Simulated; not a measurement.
**SiH₃ (doublet): inputs that go wrong at distance Si1–H4 = 2.020 Å**

2 inputs are run for SiH₃ (doublet) as typed; the log has to tell whether the result can be used and what must change.

Program: an electronic-structure code, Gaussian basis. Level of theory: the settings change from run to run. These are calculated values, not measurements.

17 further runs of the same task are left out: 12 that didn't finish, 5 set aside as unsound or not needed.

## Step 1: What is computed

The geometry derives from a PBE0/def2-TZVP stationary point (not a proven minimum). One bond is set to the value named and the two fragments are kept rigid.

4 atoms, charge 0, spin multiplicity 2.

Atoms are counted from 1 here; the program's logs count them from 0.

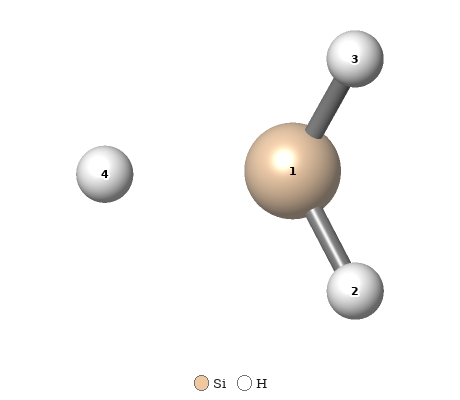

The geometry (silicon light orange, hydrogen white); atoms are numbered from 1 in the order of the file.

## Step 2: Attempt 1

in.yaml reads:

```yaml
crystal:
  periodic: [false, false, false]
  atoms:
    - {symbol: Si, position_ang: [0.008203, 0.014291, -0.048980]}
    - {symbol: H, position_ang: [1.423461, 0.028946, 0.403875]}
    - {symbol: H, position_ang: [-0.712945, 1.234371, 0.397786]}
    - {symbol: H, position_ang: [-0.939089, -1.661527, 0.563124]}
basis:
  gaussian: {orbitals: "6-31G*"}
magnetization: {spin_polarized: false, initial_magnetization: 1}
correlation: {method: fic_mrcisd_q, electrons: outside_noble_gas, active_space: {window: {electrons: 3, orbitals: 3}, places: [1, 2]}}
```

On the command line:

```console
> dft run in.yaml --threads 1 --pin off --events-out ev --progress --plain --max-ram 2393MiB
```

Log:

```text
Error: invalid value for `correlation.active_space`: name one of window, places and ras
```

Run time: 0.03 s. Hardware: 1 thread of Arm Neoverse V1, shared host.

Diagnosis: The run was refused. The active space is defined twice. Cure: keep one definition.

## Step 3: Attempt 2

in.yaml reads:

```yaml
crystal:
  periodic: [false, false, false]
  atoms:
    - {symbol: Si, position_ang: [0.008203, 0.014291, -0.048980]}
    - {symbol: H, position_ang: [1.423461, 0.028946, 0.403875]}
    - {symbol: H, position_ang: [-0.712945, 1.234371, 0.397786]}
    - {symbol: H, position_ang: [-0.939089, -1.661527, 0.563124]}
basis:
  gaussian: {orbitals: "6-31++G**", point_charges: [{charge: -0.50, position_ang: [5.023, -0.002, -0.376]}]}
magnetization: {spin_polarized: false, initial_magnetization: 1}
correlation: {active_space: {window: {electrons: 3, orbitals: 3}, states: [{multiplicity: 2, weights: [1, 1]}], root: 5}}
```

Same command.

Log:

```text
Error: the active space averages no state 5, counted from zero
```

It took 0.03 s on 1 thread of Arm Neoverse V1, shared host.

What is wrong: The run was refused. The root asked for lies beyond the states averaged. Cure: average more states or name a lower root.

## Step 4: Summary

```
attempt                  level    ended                                               cause    time
      1   MRCISD+Q(3,3)/6-31G*  refused                   the active space is defined twice  0.03 s
      2  CASSCF(3,3)/6-31++G**  refused  the root asked for lies beyond the states averaged  0.03 s
```

2 refused.
